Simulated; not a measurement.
# Single-point calculation, with input and output: GaSb

System: GaSb (slab, 4 atoms in the cell).
Method: DFT PBE+D3(BJ), scalar-relativistic, plane waves, PAW, PAW set soft_1, no spin polarisation.

Figures and captions count atoms from 1; the log counts them from 0 in places.

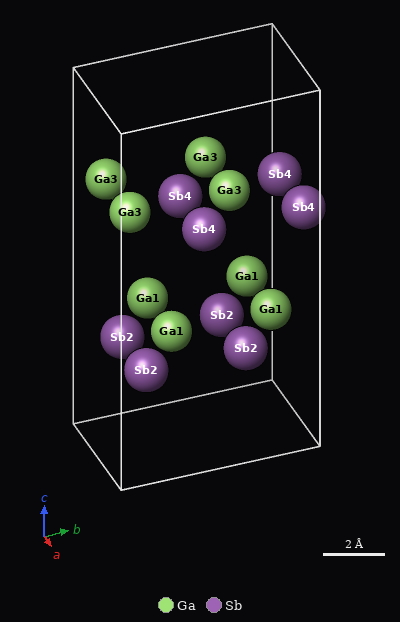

**Figure 1.** The structure (spheres-only view of the 2 × 2 repeat of the cell, with the vacuum cut short, seen slightly off an axis; atoms are numbered from 1 in the order of the input).

**Input**
```yaml
crystal:
  lattice:
    - [4.3491655393, 0.0, 0.0]
    - [-2.1745827696, 3.7664878423, 0.0]
    - [0.0, 0.0, 18.9102905197]
  atoms:
    - { symbol: Ga, position: [0.3333333333, 0.6666666667, 0.2752546427] }
    - { symbol: Sb, position: [0.6666666667, 0.3333333333, 0.2379656725] }
    - { symbol: Ga, position: [0.4444444444, 1.2222222222, 0.516136466] }
    - { symbol: Sb, position: [0.7777777778, 0.8888888889, 0.4788474958] }
basis:
  ecutwfc: 420
kpoints:
  mp_grid: { grid: [6, 6, 1] }
hamiltonian:
  xc: pbe
  pseudopotentials: { kind: paw, paw: { folder: soft_1 } }
  dispersion: d3bj
scf:
  occupations: { method: gaussian, width: 0.05 }
output:
  forces: true
  eigenvalues: true
  write_density: true
  write_potential: true
  elf: true
  volumetric_format: npy
efield:
  axis: 3
  dipole_correction: true
  ramp_width: 0.04
```

Launched with:
```bash
dft run input.yaml --threads 1 --pin off --max-ram 3072MiB --backend cpu --events-out ev --progress --plain --runs-dir out
```

**Output**
```
Engine: dft, x86_64-unknown-linux-gnu
Pseudopotentials: kind: paw
Pseudopotential: Ga, paw, valence charge 13, recommended cutoff 420 eV (normal), [file]
Pseudopotential: Sb, paw, valence charge 15, recommended cutoff 420 eV (normal), [file]
Functional definition: PBE
  parameter kappa = 0.804
  parameter beta = 0.06672455060314922
  exchange = pbe_x(kappa = kappa, mu = beta*pi^2/3)
  correlation = pbe_c(beta = beta)
Crystal: 4 atoms, lattice volume = 309.771 Å³
Basis set: ecut = 420 eV, 6069 PW (Γ), exchange–correlation on 60×60×256 points (8 copies of the dense FFT grid, shifted against one another)
Bands: 34, of which v1, the nominal top of the filled ones, is band 28 counted from 1 (27 counted from 0)
Symmetry: 2 space group operations
Space group: Cm (ITA 8), of the structure as read, at distance tolerance 6.8e-5 Å
k-points: 13 of 36 (time reversal used)
Non-local potential: Ga, projectors of the file, l = 0: 2, l = 1: 2, l = 2: 3, l = 3: 1
Non-local potential: Sb, projectors of the file, l = 0: 2, l = 1: 2, l = 2: 2, l = 3: 1
PAW form: soft (Blöchl's): semilocal exchange-correlation on the pseudo side does not see the compensation charge
PAW one-centre angular grid: Ga, 590 points (default); XC on 64 Gauss nodes
PAW one-centre angular grid: Sb, 590 points (default); XC on 64 Gauss nodes
Initial density: superposition of atomic densities (neutral atoms: chi_scale 0, normalization atom)
Initial wavefunctions: pseudopotential atomic-orbital guess
Functional: x = pbe(κ = 0.804, μ = 0.2195149727645171), c = pbe(β = 0.06672455060314922)
iter 1 solved again at ethr=2.04e-3 eV; its pass at ethr=3.10e-3 eV (dr2=1.14e0 eV) is discarded
SCF iter   1: F=—  HF=-20535.313029 eV  |F-HF|=—  |Δ(HF+E_count)|=         —  Δρ=1.68e-2  dr2=1.15e0  ethr=2.04e-3  p=0.000 e·Å  D=2.44e-6 V/Å  ΔV_dip=-0.00 eV  dr2_dipole=9.88e-2  V_vac-E_F(+/−)=5.48/5.48 eV  ⟨swp⟩=1.0  Hψ=2459  notcnv=0
efield: sawtooth ramp at fractional position 0.8571 (placed from the atoms, in the widest stretch of the axis that holds none; the zero of the levels goes with the place), width 0.0400; the density the first Hamiltonian is built on has a dipole p = 0.000 e·Å; the dipole correction subtracts the counter field D = 2.44e-6 V/Å, which shifts the + side's vacuum level by -0.00 eV against the − side's; the planar-averaged density in the ramp window peaks in size at 2.0e-6 e/Å³
preconditioner: auto → Resta (q_TF=auto, 2.052 Å⁻¹)  ε∞=1.9  [insulator: Δε(μ)=0.791 eV  Ē_g=13.042 eV  σ=0.050 eV  W_gap=1.00  n_scr=54 (ndim 8)  ℏωp=12.7 eV  f_vac=0.521  D(μ)=0.00/eV (n_scr^D=0)  ε∞_Penn≈1.9  vacuum switching on, ρ_ref=1.2e-2 e/Å³]
SCF iter   2: F=—  HF=-20535.158280 eV  |F-HF|=—  |Δ(HF+E_count)|=   1.55e-1  Δρ=9.06e-3  dr2=5.72e-1  ethr=2.04e-3  p=0.167 e·Å  D=9.78e-2 V/Å  ΔV_dip=-1.85 eV  dr2_dipole=2.27e-1  V_vac-E_F(+/−)=3.96/5.81 eV  ⟨swp⟩=4.1  Hψ=1181  notcnv=0  defer=18
preconditioner: auto → LDOS  [insulator: Δε(μ)=0.269 eV  Ē_g=13.282 eV  σ=0.050 eV  W_gap=0.71  n_scr=54 (ndim 8)  ℏωp=12.7 eV  f_vac=0.526  D(μ)=2.13/eV (n_scr^D=6)  ε∞_Penn≈1.9  β→1.0]
SCF iter   3: F=—  HF=-20535.091599 eV  |F-HF|=—  |Δ(HF+E_count)|=   6.67e-2  Δρ=3.06e-3  dr2=5.11e-2  ethr=1.02e-3  p=0.095 e·Å  D=5.54e-2 V/Å  ΔV_dip=-1.05 eV  dr2_dipole=3.38e-5  V_vac-E_F(+/−)=4.12/5.17 eV  ⟨swp⟩=2.9  Hψ=680  notcnv=0  defer=21
SCF iter   4: F=—  HF=-20535.107987 eV  |F-HF|=—  |Δ(HF+E_count)|=   1.64e-2  Δρ=2.23e-3  dr2=9.99e-2  ethr=9.13e-5  p=0.093 e·Å  D=5.45e-2 V/Å  ΔV_dip=-1.03 eV  dr2_dipole=6.48e-4  V_vac-E_F(+/−)=3.79/4.82 eV  ⟨swp⟩=3.4  Hψ=903  notcnv=0  defer=21
SCF iter   5: F=—  HF=-20535.089971 eV  |F-HF|=—  |Δ(HF+E_count)|=   1.80e-2  Δρ=6.02e-4  dr2=2.24e-3  ethr=9.13e-5  p=0.090 e·Å  D=5.28e-2 V/Å  ΔV_dip=-1.00 eV  dr2_dipole=3.87e-4  V_vac-E_F(+/−)=3.94/4.93 eV  ⟨swp⟩=4.0  Hψ=891  notcnv=0  defer=21
SCF iter   6: F=—  HF=-20535.089342 eV  |F-HF|=—  |Δ(HF+E_count)|=   6.29e-4  Δρ=1.55e-4  dr2=1.86e-4  ethr=4.01e-6  p=0.089 e·Å  D=5.21e-2 V/Å  ΔV_dip=-0.99 eV  dr2_dipole=4.22e-5  V_vac-E_F(+/−)=3.92/4.91 eV  ⟨swp⟩=2.0  Hψ=729  notcnv=0  defer=21
SCF iter   7: F=—  HF=-20535.089298 eV  |F-HF|=—  |Δ(HF+E_count)|=   4.43e-5  Δρ=5.66e-5  dr2=4.43e-5  ethr=3.31e-7  p=0.089 e·Å  D=5.20e-2 V/Å  ΔV_dip=-0.98 eV  dr2_dipole=2.25e-5  V_vac-E_F(+/−)=3.93/4.91 eV  ⟨swp⟩=2.0  Hψ=655  notcnv=0  defer=21
SCF iter   8: F=—  HF=-20535.089356 eV  |F-HF|=—  |Δ(HF+E_count)|=   5.82e-5  Δρ=2.29e-5  dr2=1.04e-5  ethr=7.91e-8  p=0.088 e·Å  D=5.16e-2 V/Å  ΔV_dip=-0.98 eV  dr2_dipole=5.72e-6  V_vac-E_F(+/−)=3.93/4.91 eV  ⟨swp⟩=2.0  Hψ=667  notcnv=0  defer=21
SCF iter   9: F=—  HF=-20535.089354 eV  |F-HF|=—  |Δ(HF+E_count)|=   1.99e-6  Δρ=6.32e-6  dr2=4.25e-7  ethr=1.86e-8  p=0.088 e·Å  D=5.13e-2 V/Å  ΔV_dip=-0.97 eV  dr2_dipole=1.21e-7  V_vac-E_F(+/−)=3.93/4.90 eV  ⟨swp⟩=2.0  Hψ=571  notcnv=0  defer=21
SCF iter  10: F=-20535.089354 eV  HF=-20535.089354 eV  |F-HF|=1.27e-8  |Δ(HF+E_count)|=   1.86e-8  Δρ=2.82e-6  dr2=2.00e-8  ethr=1.79e-10  p=0.088 e·Å  D=5.12e-2 V/Å  ΔV_dip=-0.97 eV  dr2_dipole=2.68e-9  V_vac-E_F(+/−)=3.93/4.90 eV  ⟨swp⟩=18.8  Hψ=3733  notcnv=0
SCF 1 converged in 10 iterations: F = -20535.089354 eV  dr2 = 2.00e-8
  greatest PAW one-centre occupation: 0.995 electrons in one spin orbital (limit 2), on the Sb atom at site 3 (counted from 0), in its partial waves of l = 2
```

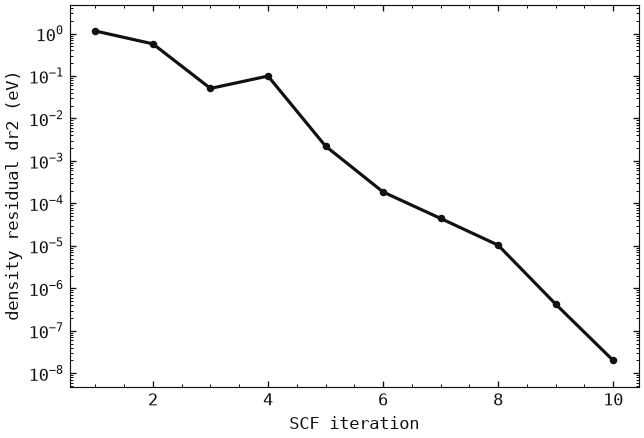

**Figure 2.** Convergence of the self-consistent field: density residual dr2 against the SCF iteration. The residual falls almost steadily, with no more than small rises.

```
WARN: The output density's exchange-correlation potential varies sharply where the density is thin. Do not read a vacuum level from v_tot or v_xc, or from such a field of the output density. On a cell that repeats whose density bears no net charge and no dipole along the vacuum's axis use v_es (v_loc + v_h of the components); under efield.dipole_correction with no amplitude use v_es + v_field, which holds any external_charges[].barrier, or the levels of the report's work_function block, which leave it out; under a non-zero efield.amplitude the vacuum is tilted and has no level; on a cell that repeats and bears such a dipole with no correction it is tilted too, and efield.dipole_correction with no amplitude gives each side of its ramp a level where efield: is served; in a cell that repeats whose density bears a net charge (total_charge, or a fill off its count) it is curved and has none; of a slab under crystal.periodic whose density bears no net charge use v_es, which has a level on each side, short of where the two are joined; of another it falls or rises all the way out and has none; of a slab beside external_charges read slab_vacuum_level instead, which it has where they leave it neutral. The grid or the basis barely resolves most such structure, and the values can differ between equally converged runs; as a rule a tighter scf.convergence.dr2_threshold does not remove it. Where the density itself ripples (under the LDA too) a higher basis.ecutwfc lessens it. The files hold the spikes' plane waves up to the density's cutoff. Files: v_tot_of_output_density and the like, and their columns of v_z.tsv (output.write_potential); v_xc_of_output_density and the like, and their columns of v_comp_z.tsv (output.write_potential_components). Measured: with its Gaussian average of σ = 0.25 Å subtracted twice, the exchange-correlation potential is over 0.1 eV at 5 of the grid points where the equally averaged density (valence and model cores) is under 1e-3 e/Å³, and 0.126 eV at the most among them, at an averaged density of 3.8e-8 e/Å³. The input density's (outcome.potential() and, of a run that writes arrays, v_tot and v_xc) is over 0.1 eV, so measured, at 7 points of its own thin density, 0.122 eV at the most. See output.write_potential in the manual, Limitations
SCF converged after 10 iterations
Free energy (F): -20535.089354 eV
Harris-Foulkes:  -20535.089354 eV  (|F-HF|=1.27e-8)
Internal energy: -20535.089354 eV  (E = F + TS)
E sigma→0 (E₀):  -20535.089354 eV
Fermi energy:    0.057189 eV
Dipole field:    D = 0.051181 V/Å  (p = 0.087617 e·Å, saw-weighted, corrected)
Work function:   Φ+ = 3.9338 eV   Φ− = 4.9016 eV
Levels:          The Fermi level and band energies are counted from a zero that moves with the ramp; work functions are not
--- Per-component energies (eV) ---
  E_band       = -937.272356
  E_kinetic    = 546.200115
  E_local      = -25437.452470  (includes V_loc(G=0)·N_el)
  E_nonlocal   = 590.311781
  E_hartree    = 12586.383195
  E_xc         = -321.131582
  E_vxc        = -288.863941  (∫ρ·V_xc dr)
  E_paw        = -13066.075885  (= ΣΔE_a)
  E_vpaw       = -1520.318194  (= ΣTr[D̂ρ^β])
  E_aug_tail   = -0.000110  (compensation charges beyond the density's cutoff)
  E_efield     = 0.002242  (sawtooth field / dipole correction)
  E_vefield    = 0.076664  (∫n·V_field dr)
  E_ewald      = 4567.433523
  E_disp       = -0.760164  (pairwise vdW)
  E_smearing   = -0.000000  (= −TS)
  E_closure    = -0.000000  (closes the sum)
  Σ components = -20535.089354   (vs F -20535.089354, Δ=0.00e0)
--- Forces (eV/Å), atoms counted from 1 ---
  atom   1  Ga     0.02623300     0.01514563     0.13697514
  atom   2  Sb     0.00185234     0.00106945     0.02481185
  atom   3  Ga     0.01358285     0.00784206    -0.01136361
  atom   4  Sb    -0.04166699    -0.02405645    -0.15037471
  max |Σ_I F_I| component: 4.87e-5 eV/Å
--- Band table (eV; the first three rows and the last of 13) ---
  k-point 0: bands = ["-28.6989", "-28.6987", "-28.6651", "-28.6605", "-28.6599", "-28.2226", "-28.2224", "-28.1862", "-28.1830", "-28.1813", "-15.2107", "-15.1552", "-15.1547", "-15.0920", "-15.0914", "-14.7389", "-14.6837", "-14.6831", "-14.6211", "-14.6211", "-10.5988", "-10.1102", "-3.4219", "-2.4983", "-0.6628", "-0.6588", "-0.1846", "-0.1802", "0.2928", "0.7677", "2.1930", "3.5091", "3.5496", "3.6259"]
  k-point 1: bands = ["-28.6990", "-28.6978", "-28.6644", "-28.6608", "-28.6599", "-28.2228", "-28.2214", "-28.1856", "-28.1831", "-28.1815", "-15.2061", "-15.1588", "-15.1553", "-15.0939", "-15.0873", "-14.7343", "-14.6875", "-14.6834", "-14.6235", "-14.6165", "-10.3531", "-9.8651", "-3.7056", "-3.1461", "-2.0942", "-1.3719", "-1.1040", "-0.6277", "1.5360", "2.0314", "2.3079", "3.3990", "3.7978", "4.2029"]
  k-point 2: bands = ["-28.6995", "-28.6958", "-28.6631", "-28.6614", "-28.6599", "-28.2233", "-28.2194", "-28.1842", "-28.1833", "-28.1819", "-15.1966", "-15.1671", "-15.1559", "-15.0989", "-15.0780", "-14.7247", "-14.6958", "-14.6839", "-14.6284", "-14.6073", "-9.6886", "-9.2037", "-5.3800", "-4.8990", "-1.9456", "-1.7435", "-1.2668", "-1.0805", "1.0267", "1.6349", "1.9863", "2.8361", "4.2966", "5.1325"]
  k-point 12: bands = ["-28.7000", "-28.6946", "-28.6623", "-28.6611", "-28.6604", "-28.2234", "-28.2185", "-28.1844", "-28.1835", "-28.1812", "-15.1905", "-15.1725", "-15.1557", "-15.1023", "-15.0729", "-14.7194", "-14.7002", "-14.6847", "-14.6309", "-14.6025", "-9.1482", "-8.6646", "-6.3904", "-5.9054", "-1.9991", "-1.5133", "-1.4820", "-0.5717", "0.4400", "1.1892", "1.6558", "2.2051", "4.9157", "5.8753"]
```

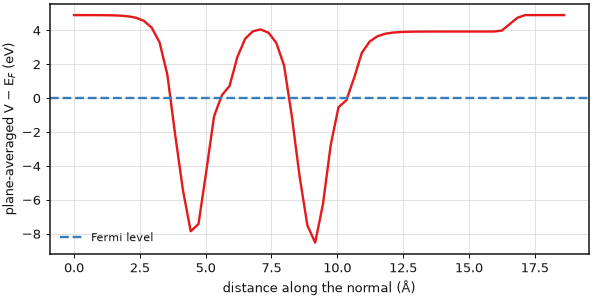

**Figure 3.** Plane average of the electrostatic potential energy of an electron across the cell, from the Fermi level. The vacuum level lies 3.93 eV above the Fermi level on the upper side and 4.90 eV on the lower.

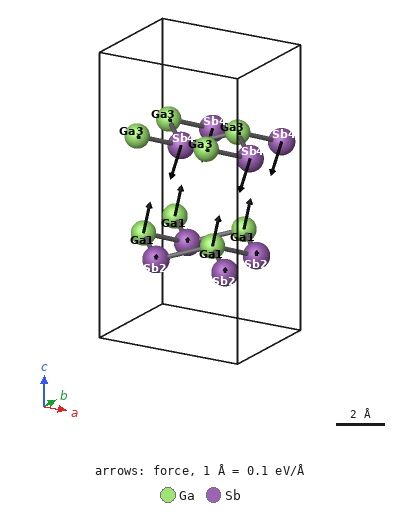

**Figure 4.** Forces on the atoms as black arrows (ball-and-stick view of the 2 × 2 repeat of the cell, with the vacuum cut short, seen slightly off an axis; atoms are numbered from 1 in the order of the input). The largest act on Sb4 (0.16 eV/Å); Ga1 (0.14 eV/Å). The geometry is not a stationary point of this energy.

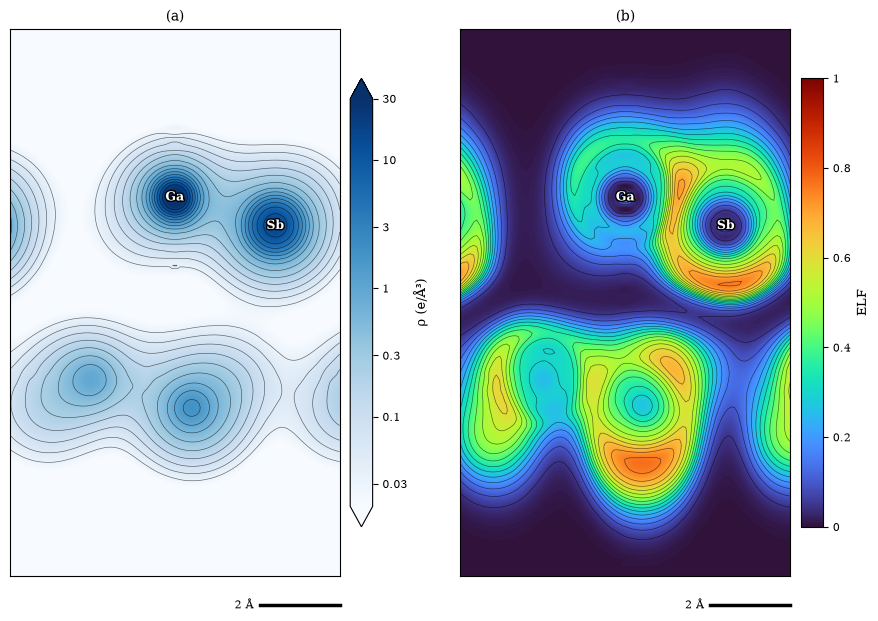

**Figure 5.** (a) valence charge density (pseudo); (b) ELF on the (110) plane of the calculation cell, a cut from vacuum to vacuum. Ga–Sb (2.61 Å): ρ is about 0.44 e/Å³ halfway; the ELF peaks at about 0.70 between the atoms. The density dies away to nearly zero in the vacuum. In a PAW calculation such maps are meaningful between the atoms, not at the nuclei.

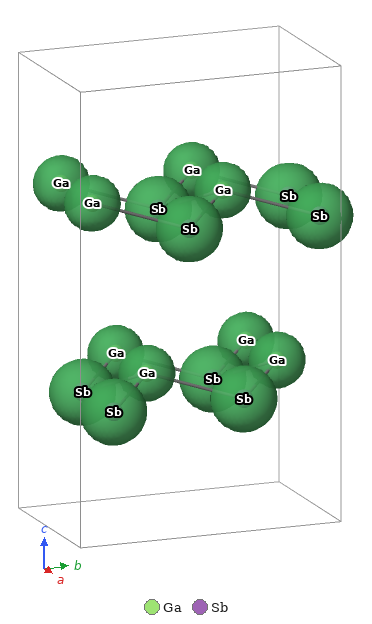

**Figure 6.** Isosurface of the valence electron density at 1 e/Å³ (green), seen slightly off an axis. Sticks mark near contacts. At this value the density breaks into separate islands; it holds about 65 % of the electrons treated as valence (semicore included). It is pinched off along the Ga–Sb (2.61 Å) contacts. On the grid the lowest density along these lines, outside the cores, is 0.42 e/Å³ (Ga–Sb, 2.61 Å).

**Key numbers**

```csv
quantity,value
outcome,converged
electrons treated,56
free energy,−20535.0894 eV
"work function, top face",3.93 eV
"work function, bottom face",4.90 eV
Fermi energy,0.057 eV
gap on the k-point mesh,0.47 eV
work function (upper face),3.93 eV
largest force (length of the vector),0.158 eV/Å
hardware,"1 thread of Intel Xeon (Sapphire Rapids), 32 GiB of memory available, shared host"
wall time,12 s
peak memory,0.54 GiB
```

**Remarks**

The program warns: the exchange-correlation potential is rough where the density is thin.
